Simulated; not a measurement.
# CsSi2: a trial structure relaxed, part 2 of 4

Where does CsSi2 go from the start given, marcasite type (Pnnm, No. 58)?

DFT PBE, scalar-relativistic, plane waves, PAW. Earlier steps stand in the parts before.

### 3 A loose first relaxation (candidate A)

input.yaml, as its differences from that of step 2:

```diff
@@ -25 +25,6 @@
   eigenvalues: true
+relax:
+  adjacent_minimum: "off"
+  f_tol: 0.04
+  max_steps: 70
+  cell: { stress_tol: 0.4 }
```

On the command line:

```console
$ dft run input.yaml --threads 1 --pin off --max-ram 2560MiB --backend cpu --events-out ev --progress --plain --runs-dir out
```

Standard output:

```text
Warning: RAYON_NUM_THREADS=1 ignored (pool sized by the plan → 1); use --threads N
Engine: dft, aarch64-unknown-linux-gnu
Pseudopotentials: kind: paw
Pseudopotential: Cs, paw, valence charge 9, recommended cutoff 420 eV (normal), Cs.paw
Pseudopotential: Si, paw, valence charge 4, recommended cutoff 420 eV (normal), Si.paw
Functional definition: PBE
  parameter kappa = 0.804
  parameter beta = 0.06672455060314922
  exchange = pbe_x(kappa = kappa, mu = beta*pi^2/3)
  correlation = pbe_c(beta = beta)
Crystal: 6 atoms, lattice volume = 137.374 Å³
Basis set: ecut = 420 eV, 2693 PW (Γ), exchange–correlation on 72×90×54 points (8 copies of the dense FFT grid, shifted against one another)
Bands: 23, of which v1, the nominal top of the filled ones, is band 17 counted from 1 (16 counted from 0)
Symmetry: 8 space group operations
Space group: Pnnm (ITA 58), of the structure as read, at distance tolerance 5.2e-5 Å
k-points: 27 of 64
Non-local potential: Cs, projectors of the file, l = 0: 3, l = 1: 2, l = 2: 2, l = 3: 2
Non-local potential: Si, projectors of the file, l = 0: 2, l = 1: 2, l = 2: 2
PAW form: soft (Blöchl's): semilocal exchange-correlation on the pseudo side does not see the compensation charge
PAW one-centre angular grid: Cs, 194 points (default); XC on 64 Gauss nodes
PAW one-centre angular grid: Si, 110 points (default); XC on 64 Gauss nodes
Initial density: superposition of atomic densities (neutral atoms: chi_scale 0, normalization atom), corrected by the library's trained network
Initial wavefunctions: pseudopotential atomic-orbital guess
Functional: x = pbe(κ = 0.804, μ = 0.2195149727645171), c = pbe(β = 0.06672455060314922)
SCF iter   1: F=—  HF=-13870.187995 eV  |F-HF|=—  |Δ(HF+E_count)|=         —  Δρ=7.69e-3  dr2=1.35e-1  ethr=1.77e-3  ⟨swp⟩=7.1  Hψ=3560  notcnv=0
preconditioner: auto → Kerker (q_TF=auto, 2.162 Å⁻¹)  [metal: Δε(μ)=0.012 eV  Ē_g=7.828 eV  σ=0.100 eV  W_gap=0.07  n_scr=20 (ndim 8)  ℏωp=17.4 eV  f_vac=0.000  D(μ)=5.52/eV (n_scr^D=42)]
SCF iter   2: F=—  HF=-13870.173202 eV  |F-HF|=—  |Δ(HF+E_count)|=   1.48e-2  Δρ=4.67e-3  dr2=4.97e-2  ethr=3.97e-4  ⟨swp⟩=1.0  Hψ=837  notcnv=0
SCF iter   3: F=—  HF=-13870.163022 eV  |F-HF|=—  |Δ(HF+E_count)|=   1.02e-2  Δρ=5.72e-4  dr2=3.45e-4  ethr=1.46e-4  ⟨swp⟩=2.0  Hψ=843  notcnv=0
SCF iter   4: F=—  HF=-13870.163110 eV  |F-HF|=—  |Δ(HF+E_count)|=   8.86e-5  Δρ=1.39e-4  dr2=5.79e-5  ethr=1.01e-6  ⟨swp⟩=2.0  Hψ=1043  notcnv=0
SCF iter   5: F=—  HF=-13870.163105 eV  |F-HF|=—  |Δ(HF+E_count)|=   5.25e-6  Δρ=3.66e-5  dr2=3.21e-6  ethr=1.70e-7  ⟨swp⟩=2.2  Hψ=925  notcnv=0  defer=2
SCF iter   6: F=—  HF=-13870.163106 eV  |F-HF|=—  |Δ(HF+E_count)|=   6.37e-7  Δρ=8.37e-6  dr2=2.00e-7  ethr=9.43e-9  ⟨swp⟩=2.5  Hψ=1016  notcnv=0  defer=3
SCF iter   7: F=-13870.163106 eV  HF=-13870.163106 eV  |F-HF|=3.81e-9  |Δ(HF+E_count)|=   2.50e-8  Δρ=2.10e-6  dr2=9.17e-9  ethr=2.94e-10  ⟨swp⟩=9.0  Hψ=3259  notcnv=0
SCF 1 converged in 7 iterations: F = -13870.163106 eV  dr2 = 9.17e-9
relax step   1: F+E_penalty+E_count = -13870.16310563 eV  Δ(F+E_penalty+E_count) = +0.000e0 eV  max|allowed force component| = 1.976e0 eV/Å  Δτ_max = 0.0000 Å  P = +20.735 GPa  Ω = 137.374 Å³  (7 SCF iters, dr2 threshold 1.00e-7 eV, accepted)
Crystal: 6 atoms, lattice volume = 152.145 Å³
Basis set: ecut = 420 eV, 2953 PW (Γ), exchange–correlation on 72×90×54 points (8 copies of the dense FFT grid, shifted against one another)
Initial density: handed on by an earlier stage of this run
Initial wavefunctions: those handed on with the density
iter 1 solved again at ethr=4.52e-4 eV; its pass at ethr=3.10e-3 eV (dr2=1.54e-1 eV) is discarded
SCF iter   1: F=—  HF=-13872.908415 eV  |F-HF|=—  |Δ(HF+E_count)|=         —  Δρ=8.35e-3  dr2=1.57e-1  ethr=4.52e-4  ⟨swp⟩=1.0  Hψ=3973  notcnv=0
preconditioner: auto → Kerker (q_TF=auto, 2.125 Å⁻¹)  [metal: Δε(μ)=0.060 eV  Ē_g=7.559 eV  σ=0.100 eV  W_gap=0.32  n_scr=28 (ndim 8)  ℏωp=16.5 eV  f_vac=0.000  D(μ)=5.39/eV (n_scr^D=42)]
SCF iter   2: F=—  HF=-13872.873535 eV  |F-HF|=—  |Δ(HF+E_count)|=   3.49e-2  Δρ=4.86e-3  dr2=5.53e-2  ethr=4.52e-4  ⟨swp⟩=1.0  Hψ=621  notcnv=0
SCF iter   3: F=—  HF=-13872.856876 eV  |F-HF|=—  |Δ(HF+E_count)|=   1.67e-2  Δρ=7.16e-4  dr2=7.86e-4  ethr=1.63e-4  ⟨swp⟩=2.6  Hψ=1020  notcnv=0
SCF iter   4: F=—  HF=-13872.857107 eV  |F-HF|=—  |Δ(HF+E_count)|=   2.31e-4  Δρ=1.68e-4  dr2=9.63e-5  ethr=2.31e-6  ⟨swp⟩=2.6  Hψ=1098  notcnv=0
SCF iter   5: F=—  HF=-13872.857065 eV  |F-HF|=—  |Δ(HF+E_count)|=   4.17e-5  Δρ=5.43e-5  dr2=6.54e-6  ethr=2.83e-7  ⟨swp⟩=2.8  Hψ=1087  notcnv=0
SCF iter   6: F=-13872.857068 eV  HF=-13872.857068 eV  |F-HF|=1.05e-7  |Δ(HF+E_count)|=   2.93e-6  Δρ=9.95e-6  dr2=1.91e-7  ethr=1.76e-9  ⟨swp⟩=7.4  Hψ=3250  notcnv=0
SCF 2 converged in 6 iterations: F = -13872.857068 eV  dr2 = 1.91e-7
relax step   2: F+E_penalty+E_count = -13872.85706830 eV  Δ(F+E_penalty+E_count) = -2.694e0 eV  max|allowed force component| = 1.970e0 eV/Å  Δτ_max = 0.0995 Å  P = +13.916 GPa  Ω = 152.145 Å³  energy of the carried Pulay correction = -1.036e-3 eV  (6 SCF iters, dr2 threshold 6.00e-7 eV, accepted)
Crystal: 6 atoms, lattice volume = 165.925 Å³
Basis set: ecut = 420 eV, 3267 PW (Γ), exchange–correlation on 72×90×54 points (8 copies of the dense FFT grid, shifted against one another)
iter 1 solved again at ethr=1.61e-3 eV; its pass at ethr=3.10e-3 eV (dr2=5.49e-1 eV) is discarded
SCF iter   1: F=—  HF=-13875.556927 eV  |F-HF|=—  |Δ(HF+E_count)|=         —  Δρ=1.23e-2  dr2=5.58e-1  ethr=1.61e-3  ⟨swp⟩=1.0  Hψ=4024  notcnv=0
preconditioner: auto → Kerker (q_TF=auto, 2.095 Å⁻¹)  [metal: Δε(μ)=0.028 eV  Ē_g=7.586 eV  σ=0.100 eV  W_gap=0.16  n_scr=28 (ndim 8)  ℏωp=15.8 eV  f_vac=0.000  D(μ)=8.81/eV (n_scr^D=86)]
SCF iter   2: F=—  HF=-13875.423742 eV  |F-HF|=—  |Δ(HF+E_count)|=   1.33e-1  Δρ=6.94e-3  dr2=1.77e-1  ethr=1.61e-3  ⟨swp⟩=1.0  Hψ=622  notcnv=0
SCF iter   3: F=—  HF=-13875.374673 eV  |F-HF|=—  |Δ(HF+E_count)|=   4.91e-2  Δρ=1.26e-3  dr2=3.13e-3  ethr=5.21e-4  ⟨swp⟩=2.2  Hψ=1028  notcnv=0
SCF iter   4: F=—  HF=-13875.375367 eV  |F-HF|=—  |Δ(HF+E_count)|=   6.94e-4  Δρ=4.28e-4  dr2=8.38e-4  ethr=9.21e-6  ⟨swp⟩=2.1  Hψ=1202  notcnv=0  defer=1
SCF iter   5: F=—  HF=-13875.375258 eV  |F-HF|=—  |Δ(HF+E_count)|=   1.09e-4  Δρ=9.76e-5  dr2=2.49e-5  ethr=2.46e-6  ⟨swp⟩=2.1  Hψ=931  notcnv=0  defer=1
SCF iter   6: F=—  HF=-13875.375161 eV  |F-HF|=—  |Δ(HF+E_count)|=   9.72e-5  Δρ=1.94e-5  dr2=8.41e-7  ethr=7.32e-8  ⟨swp⟩=2.1  Hψ=1063  notcnv=0  defer=1
SCF iter   7: F=-13875.375162 eV  HF=-13875.375162 eV  |F-HF|=2.58e-8  |Δ(HF+E_count)|=   5.56e-7  Δρ=4.88e-6  dr2=4.64e-8  ethr=1.76e-9  ⟨swp⟩=8.6  Hψ=3092  notcnv=0
SCF 3 converged in 7 iterations: F = -13875.375162 eV  dr2 = 4.64e-8
relax step   3: F+E_penalty+E_count = -13875.37516178 eV  Δ(F+E_penalty+E_count) = -2.518e0 eV  max|allowed force component| = 2.397e-1 eV/Å  Δτ_max = 0.1953 Å  P = +13.079 GPa  Ω = 165.925 Å³  energy of the carried Pulay correction = -1.912e-3 eV  (7 SCF iters, dr2 threshold 6.00e-7 eV, accepted)
[... from here on, the SCF cycles and remarks between the steps are left out ...]
relax step   4: F+E_penalty+E_count = -13876.78842739 eV  Δ(F+E_penalty+E_count) = -1.413e0 eV  max|allowed force component| = 3.295e-1 eV/Å  Δτ_max = 0.0622 Å  P = +8.757 GPa  Ω = 187.226 Å³  energy of the carried Pulay correction = -3.121e-3 eV  (6 SCF iters, dr2 threshold 6.00e-7 eV, accepted)
relax step   5: F+E_penalty+E_count = -13877.64153429 eV  Δ(F+E_penalty+E_count) = -8.531e-1 eV  max|allowed force component| = 6.867e-1 eV/Å  Δτ_max = 0.0162 Å  P = +4.245 GPa  Ω = 208.797 Å³  energy of the carried Pulay correction = -4.198e-3 eV  (6 SCF iters, dr2 threshold 6.00e-7 eV, accepted)
relax step   6: F+E_penalty+E_count = -13878.25082893 eV  Δ(F+E_penalty+E_count) = -6.093e-1 eV  max|allowed force component| = 4.879e-1 eV/Å  Δτ_max = 0.0799 Å  P = +3.443 GPa  Ω = 232.064 Å³  energy of the carried Pulay correction = -5.224e-3 eV  (6 SCF iters, dr2 threshold 6.00e-7 eV, accepted)
relax step   7: F+E_penalty+E_count = -13878.58420728 eV  Δ(F+E_penalty+E_count) = -3.334e-1 eV  max|allowed force component| = 1.473e-1 eV/Å  Δτ_max = 0.0273 Å  P = +1.298 GPa  Ω = 253.873 Å³  energy of the carried Pulay correction = -6.079e-3 eV  (6 SCF iters, dr2 threshold 6.00e-7 eV, accepted)
relax step   8: F+E_penalty+E_count = -13878.72978755 eV  Δ(F+E_penalty+E_count) = -1.456e-1 eV  max|allowed force component| = 6.557e-2 eV/Å  Δτ_max = 0.0485 Å  P = +0.458 GPa  Ω = 273.518 Å³  energy of the carried Pulay correction = -6.776e-3 eV  (6 SCF iters, dr2 threshold 6.00e-7 eV, accepted)
relax step   9: F+E_penalty+E_count = -13878.83893009 eV  Δ(F+E_penalty+E_count) = -1.091e-1 eV  max|allowed force component| = 1.657e-1 eV/Å  Δτ_max = 0.1075 Å  P = -0.093 GPa  Ω = 280.635 Å³  energy of the carried Pulay correction = -7.013e-3 eV  (6 SCF iters, dr2 threshold 6.00e-7 eV, accepted)
relax step  10: F+E_penalty+E_count = -13878.88454509 eV  Δ(F+E_penalty+E_count) = -4.561e-2 eV  max|allowed force component| = 5.077e-1 eV/Å  Δτ_max = 0.0718 Å  P = -0.911 GPa  Ω = 288.778 Å³  energy of the carried Pulay correction = -7.276e-3 eV  (6 SCF iters, dr2 threshold 6.00e-7 eV, accepted)
relax step  11: F+E_penalty+E_count = -13879.00682738 eV  Δ(F+E_penalty+E_count) = -1.223e-1 eV  max|allowed force component| = 2.687e-1 eV/Å  Δτ_max = 0.0765 Å  P = -1.136 GPa  Ω = 293.337 Å³  energy of the carried Pulay correction = -7.418e-3 eV  (6 SCF iters, dr2 threshold 6.00e-7 eV, accepted)
relax step  12: F+E_penalty+E_count = -13879.13629485 eV  Δ(F+E_penalty+E_count) = -1.295e-1 eV  max|allowed force component| = 1.957e-1 eV/Å  Δτ_max = 0.0511 Å  P = -1.061 GPa  Ω = 284.320 Å³  energy of the carried Pulay correction = -7.133e-3 eV  (6 SCF iters, dr2 threshold 6.00e-7 eV, accepted)
relax step  13: F+E_penalty+E_count = -13879.28540823 eV  Δ(F+E_penalty+E_count) = -1.491e-1 eV  max|allowed force component| = 1.676e-1 eV/Å  Δτ_max = 0.0587 Å  P = -0.928 GPa  Ω = 270.579 Å³  energy of the carried Pulay correction = -6.676e-3 eV  (6 SCF iters, dr2 threshold 6.00e-7 eV, accepted)
relax step  14: F+E_penalty+E_count = -13879.43433017 eV  Δ(F+E_penalty+E_count) = -1.489e-1 eV  max|allowed force component| = 1.277e-1 eV/Å  Δτ_max = 0.0636 Å  P = -0.667 GPa  Ω = 255.496 Å³  energy of the carried Pulay correction = -6.139e-3 eV  (6 SCF iters, dr2 threshold 6.00e-7 eV, accepted)
relax step  15: F+E_penalty+E_count = -13879.55773587 eV  Δ(F+E_penalty+E_count) = -1.234e-1 eV  max|allowed force component| = 1.384e-1 eV/Å  Δτ_max = 0.0628 Å  P = -0.519 GPa  Ω = 242.112 Å³  energy of the carried Pulay correction = -5.629e-3 eV  (6 SCF iters, dr2 threshold 6.00e-7 eV, accepted)
relax step  16: F+E_penalty+E_count = -13879.60477347 eV  Δ(F+E_penalty+E_count) = -4.704e-2 eV  max|allowed force component| = 1.367e-1 eV/Å  Δτ_max = 0.0187 Å  P = -0.466 GPa  Ω = 237.311 Å³  energy of the carried Pulay correction = -5.438e-3 eV  (6 SCF iters, dr2 threshold 6.00e-7 eV, accepted)
relax step  17: F+E_penalty+E_count = -13879.65590393 eV  Δ(F+E_penalty+E_count) = -5.113e-2 eV  max|allowed force component| = 5.761e-2 eV/Å  Δτ_max = 0.0385 Å  P = -0.197 GPa  Ω = 229.816 Å³  energy of the carried Pulay correction = -5.130e-3 eV  (6 SCF iters, dr2 threshold 6.00e-7 eV, accepted)
relax step  18: F+E_penalty+E_count = -13879.67990543 eV  Δ(F+E_penalty+E_count) = -2.400e-2 eV  max|allowed force component| = 2.773e-2 eV/Å  Δτ_max = 0.0775 Å  P = -0.014 GPa  Ω = 224.160 Å³  energy of the carried Pulay correction = -4.889e-3 eV  (6 SCF iters, dr2 threshold 6.00e-7 eV, accepted)
relax step  19: F+E_penalty+E_count = -13879.94214619 eV  Δ(F+E_penalty+E_count) = -2.622e-1 eV  max|allowed force component| = 6.223e-2 eV/Å  Δτ_max = 0.0000 Å  P = +0.556 GPa  Ω = 224.160 Å³  stress off target by 1.12e0 GPa  SCF on the basis re-selected at this cell (its energy is not comparable with the rows above)  (7 SCF iters)
relax step  20: F+E_penalty+E_count = -13879.96985708 eV  Δ(F+E_penalty+E_count) = -2.771e-2 eV  max|allowed force component| = 3.967e-2 eV/Å  Δτ_max = 0.0252 Å  P = +0.207 GPa  Ω = 231.741 Å³  energy of the carried Pulay correction = -4.401e-4 eV  (6 SCF iters, dr2 threshold 6.00e-7 eV, accepted)
relax step  21: F+E_penalty+E_count = -13879.97718892 eV  Δ(F+E_penalty+E_count) = -7.332e-3 eV  max|allowed force component| = 1.085e-2 eV/Å  Δτ_max = 0.0042 Å  P = +0.031 GPa  Ω = 236.801 Å³  energy of the carried Pulay correction = -7.676e-4 eV  (6 SCF iters, dr2 threshold 6.00e-7 eV, accepted)
Basis set: ecut = 420 eV, 4635 PW (Γ), exchange–correlation on 96×144×50 points (8 copies of the dense FFT grid, shifted against one another)
iter 1 solved again at ethr=5.22e-7 eV; its pass at ethr=3.10e-3 eV (dr2=1.77e-4 eV) is discarded
SCF iter   1: F=—  HF=-13879.978116 eV  |F-HF|=—  |Δ(HF+E_count)|=         —  Δρ=2.80e-5  dr2=1.86e-7  ethr=5.22e-7  ⟨swp⟩=3.1  Hψ=5414  notcnv=0
eigensolver tolerance schedule: the retry pair's looser diagonalisation over-reported the residual by 951.76 of it (diagonalisation noise at 0.19 of the residual, at the tolerance the schedule requests for it); recorded, not acted on — ethr = c·dr2/N_el stays at c = 1.0e-1
preconditioner: auto → Kerker (q_TF=auto, 1.974 Å⁻¹)  [metal: Δε(μ)=0.015 eV  Ē_g=7.513 eV  σ=0.100 eV  W_gap=0.09  n_scr=32 (ndim 8)  ℏωp=13.2 eV  f_vac=0.000  D(μ)=12.28/eV (n_scr^D=108)]
SCF iter   2: F=—  HF=-13879.978061 eV  |F-HF|=—  |Δ(HF+E_count)|=   5.55e-5  Δρ=1.48e-5  dr2=5.29e-8  ethr=5.48e-10  ⟨swp⟩=2.3  Hψ=1106  notcnv=0
iter 3 did not close the SCF: its close was put off for the readings that it lacked (scf_convergence_deferred on its scf_iter line)
SCF iter   3: F=-13879.978062 eV  HF=-13879.978062 eV  |F-HF|=3.19e-9  |Δ(HF+E_count)|=   1.76e-6  Δρ=8.46e-7  dr2=1.55e-9  ethr=1.56e-10  ⟨swp⟩=2.0  Hψ=1014  notcnv=0
iter 4 did not close the SCF: its close was put off for the readings that it lacked (scf_convergence_deferred on its scf_iter line)
SCF iter   4: F=-13879.978062 eV  HF=-13879.978062 eV  |F-HF|=5.69e-10  |Δ(HF+E_count)|=   2.94e-9  Δρ=3.37e-7  dr2=4.83e-10  ethr=4.57e-12  ⟨swp⟩=2.4  Hψ=921  notcnv=0
iter 5 did not close the SCF: its close was put off for the readings that it lacked (scf_convergence_deferred on its scf_iter line)
SCF iter   5: F=-13879.978062 eV  HF=-13879.978062 eV  |F-HF|=1.46e-11  |Δ(HF+E_count)|=  6.44e-10  Δρ=9.70e-8  dr2=2.55e-11  ethr=1.42e-12  ⟨swp⟩=2.3  Hψ=944  notcnv=0
SCF iter   6: F=-13879.978062 eV  HF=-13879.978062 eV  |F-HF|=1.82e-12  |Δ(HF+E_count)|=  2.18e-11  Δρ=1.60e-8  dr2=1.61e-12  ethr=1.00e-12  ⟨swp⟩=4.4  Hψ=2305  notcnv=0
SCF 22 converged in 6 iterations: F = -13879.978062 eV  dr2 = 1.61e-12
relax step  22: F+E_penalty+E_count = -13879.97806235 eV  Δ(F+E_penalty+E_count) = -8.734e-4 eV  max|allowed force component| = 1.070e-2 eV/Å  Δτ_max = 0.0000 Å  P = +0.032 GPa  Ω = 236.801 Å³  stress off target by 1.04e-1 GPa  SCF on the basis re-selected at this cell (its energy is not comparable with the rows above)  (6 SCF iters)
basis re-selected at this cell: Δ(F+E_penalty+E_count) = -8.734e-4 eV, ΔP = +0.001 GPa vs the last step (what re-selecting the basis moved, of the pressure what is left beyond the Pulay correction that the steps carried, after the strain that the cell walked since its last selection, with what the two solves' SCF thresholds leave and, on support functions, any second-order correction that the steps lacked; it is no measure of the basis error at this ecutwfc). The dense FFT grid was sized anew with the basis: this SCF ran on 48×72×25 points, the steps before it on 45×64×25, so part of this shift can come from that change (see relax.cell in the input reference). This SCF's stress stands 1.04e-1 GPa from its target on what of the cell is left free (relax.cell.stress_tol is 4.00e-1 GPa) and its largest allowed force component is 1.07e-2 eV/Å (relax.f_tol is 4.00e-2 eV/Å): within both
SCF converged after 6 iterations
Free energy (F): -13879.978062 eV
Harris-Foulkes:  -13879.978062 eV  (|F-HF|=1.82e-12)
Internal energy: -13879.916659 eV  (E = F + TS)
E sigma→0 (E₀):  -13879.947361 eV
Entropy (-TS):   -0.061403 eV (-10.234 meV/atom)
Fermi energy:    3.276840 eV
--- Per-component energies (eV) ---
  E_band       = -134.340166
  E_kinetic    = 432.255390
  E_local      = -734.433700  (includes V_loc(G=0)·N_el)
  E_nonlocal   = 165.801254
  E_hartree    = 240.448804
  E_xc         = -562.498492
  E_vxc        = -430.089974  (∫ρ·V_xc dr)
  E_paw        = -12181.930626  (= ΣΔE_a)
  E_vpaw       = -48.770792  (= ΣTr[D̂ρ^β])
  E_aug_tail   = 0.000027  (compensation charges beyond the density's cutoff)
  E_ewald      = -1239.559316
  E_smearing   = -0.061403  (= −TS)
  E_closure    = 0.000000  (closes the sum)
  Σ components = -13879.978062   (vs F -13879.978062, Δ=0.00e0)
--- Forces (eV/Å), atoms counted from 1 ---
  atom   1  Cs    -0.00000000    -0.00000000    -0.00000000
  atom   2  Cs     0.00000000    -0.00000000     0.00000000
  atom   3  Si    -0.00017375     0.01069798    -0.00000000
  atom   4  Si     0.00017375    -0.01069798     0.00000000
  atom   5  Si    -0.00017375    -0.01069798     0.00000000
  atom   6  Si     0.00017375     0.01069798    -0.00000000
  max |Σ_I F_I| component: 1.73e-18 eV/Å
--- Stress (GPa, compression-positive) ---
        0.104291       0.000000       0.000000
        0.000000      -0.031661      -0.000000
        0.000000      -0.000000       0.024043
  P = ⅓ Tr σ = 0.0322 GPa (0.322 kbar)
--- Band table (eV; the first three rows and the last of 27) ---
  k-point 0: bands = ["-18.5965", "-18.5944", "-5.5743", "-5.4474", "-5.4349", "-5.4110", "-5.0928", "-4.9564", "-4.5023", "-4.4987", "-1.3866", "-0.9830", "1.7085", "2.4024", "2.7850", "3.0100", "3.5443", "5.3866", "5.5036", "5.7705", "6.1069", "6.2573", "7.7696"]
  k-point 1: bands = ["-18.4722", "-18.4707", "-5.6504", "-5.6304", "-5.3943", "-5.2960", "-5.2665", "-5.2402", "-4.6033", "-4.5201", "-0.9632", "-0.5687", "2.0018", "2.4992", "2.7493", "2.9439", "3.1478", "3.1484", "4.1394", "5.2768", "5.9777", "6.1406", "7.8798"]
  k-point 2: bands = ["-18.3404", "-18.3404", "-6.4985", "-6.4985", "-5.1743", "-5.1743", "-5.0620", "-5.0620", "-4.0624", "-4.0624", "-0.1843", "-0.1843", "1.1753", "1.1753", "2.6409", "2.6409", "3.1451", "3.1451", "3.9088", "3.9088", "5.6766", "5.6766", "7.1516"]
  k-point 26: bands = ["-18.3403", "-18.3403", "-6.4657", "-6.4657", "-5.1956", "-5.1956", "-5.0885", "-5.0885", "-4.1123", "-4.1123", "-0.2954", "-0.2954", "1.4256", "1.4256", "3.0934", "3.0934", "3.4344", "3.4344", "4.0837", "4.0837", "5.0885", "5.0885", "6.7576"]
--- Relaxed structure (20 steps of the walk, 20 accepted, 2 SCFs on fresh bases) ---
  F+E_penalty+E_count = -13879.97806235 eV   max|allowed force component| = 1.070e-2 eV/Å   (the final SCF, on the basis selected at the relaxed cell)
  cell:  # Å, volume = 236.8008 Å³
    - [6.74159055012941, -9.230399487808861e-33, 3.773650939646033e-33]
    - [-1.2439170574770706e-32, 9.682617975685103, 3.100577258266029e-33]
    - [2.8751949650925164e-33, 1.935588767349864e-33, 3.6276711601368534]
  atoms:
    - { symbol: Cs, position: [-1.9689128859787633e-18, -2.7166939429739794e-19, 0.0] }
    - { symbol: Cs, position: [0.5, 0.5, 0.5] }
    - { symbol: Si, position: [4.4429309418352815e-5, 0.38794293516916667, 0.0] }
    - { symbol: Si, position: [0.9999555706905818, 0.6120570648308333, 0.0] }
    - { symbol: Si, position: [0.5000444293094185, 0.11205706483083339, 0.5] }
    - { symbol: Si, position: [0.4999555706905815, 0.8879429351691669, 0.5] }
```

Run time: 3.2 min. Hardware: 1 thread of Arm Neoverse V1, shared host; peak memory 0.49 GiB.

Step by step:

```
step  energy from step 1 (eV/cell)  largest force component (eV/Å)  pressure (GPa)  volume (Å³)
   1                        0.0000                          1.9765           20.74       137.37
   2                       -2.6940                          1.9703           13.92       152.15
   3                       -5.2121                          0.2397           13.08       165.93
   4                       -6.6253                          0.3295            8.76       187.23
   5                       -7.4784                          0.6867            4.25       208.80
   6                       -8.0877                          0.4879            3.44       232.06
   7                       -8.4211                          0.1473            1.30       253.87
   8                       -8.5667                          0.0656            0.46       273.52
   9                       -8.6758                          0.1657           -0.09       280.63
  10                       -8.7214                          0.5077           -0.91       288.78
  11                       -8.8437                          0.2687           -1.14       293.34
  12                       -8.9732                          0.1957           -1.06       284.32
  13                       -9.1223                          0.1676           -0.93       270.58
  14                       -9.2712                          0.1277           -0.67       255.50
  15                       -9.3946                          0.1384           -0.52       242.11
  16                       -9.4417                          0.1367           -0.47       237.31
  17                       -9.4928                          0.0576           -0.20       229.82
  18                       -9.5168                          0.0277           -0.01       224.16
  19                       -9.7790                          0.0622            0.56       224.16
  20                       -9.8068                          0.0397            0.21       231.74
  21                       -9.8141                          0.0108            0.03       236.80
  22                       -9.8150                          0.0107            0.03       236.80
```

Step 1 is the start. Steps 19, 22 each repeat the geometry before them on a plane-wave basis chosen anew, so the energy can jump there without any move.

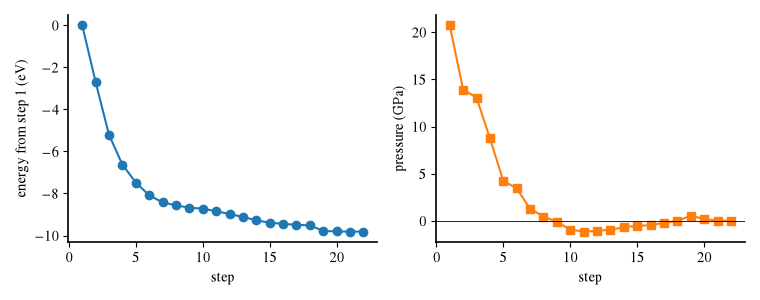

Energy and pressure along the relaxation.

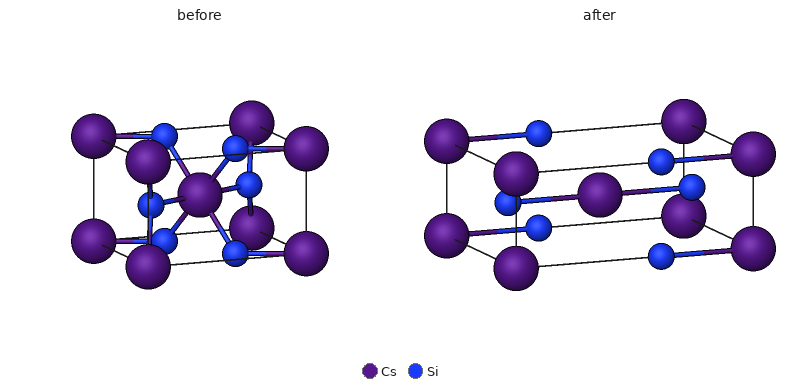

The structure before (left) and after (right) the relaxation, drawn at the same scale.

|  | before | after | change |
| --- | --- | --- | --- |
| a (Å) | 5.286 | 6.742 | +27.5 % |
| b (Å) | 6.452 | 9.683 | +50.1 % |
| c (Å) | 4.028 | 3.628 | -9.9 % |
| volume (Å³/atom) | 22.90 | 39.47 | +72.4 % |
| shortest distance (Å) | 2.634 | 2.170 | -17.6 % |
| space group (0.01 Å) | Pnnm | Immm | changed |

(Continued in part 3 of 4.)
